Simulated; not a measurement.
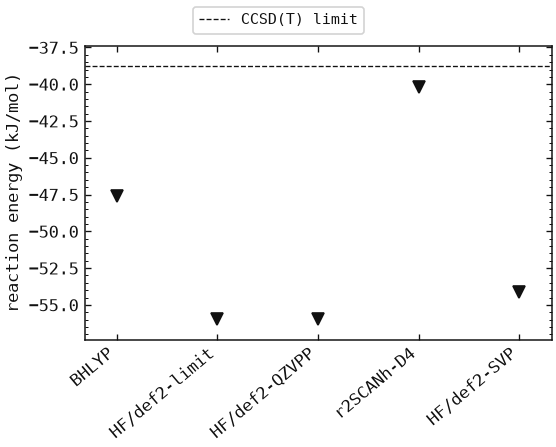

Electronic reaction energy of GeSi₂H₈O ([OH][GeH2][SiH2][SiH3]) + H₂S (S) → GeH₄SO ([OH][GeH2][SH]) + Si₂H₆ ([SiH3][SiH3]) (SMILES in brackets) at several levels (functionals in def2-TZVPP unless a basis is named), isolated molecules at PBE0-D4 triple-zeta geometries, minima by their frequencies, no zero-point or thermal terms. The line is frozen-core CCSD(T) at the basis limit (MP2 extrapolated from triple and quadruple zeta, plus CCSD(T) less MP2 in a smaller set). No dispersion term is added to BHLYP. The distance of HF/def2-SVP to the limit includes basis error.

> What do zero-point energy and temperature add?

Zero-point change 4.0 kJ/mol; at 298.15 K and 1 bar the CCSD(T) limit plus thermal terms gives an enthalpy of reaction of −38.6 and a free energy of −33.2 kJ/mol (harmonic PBE0-D4 modes, ideal gas).

> Give the values.

```
        level  kJ/mol  less CCSD(T) limit
        BHLYP   −47.6                −8.8
HF/def2-limit   −56.0               −17.2
HF/def2-QZVPP   −56.0               −17.2
   r2SCANh-D4   −40.2                −1.4
  HF/def2-SVP   −54.1               −15.3
CCSD(T) limit   −38.8                 0.0
```

Caveats: no scalar relativity up to krypton; outer-core shells are correlated without core-valence functions, which makes the correlated values less sure; one conformer of each flexible molecule.
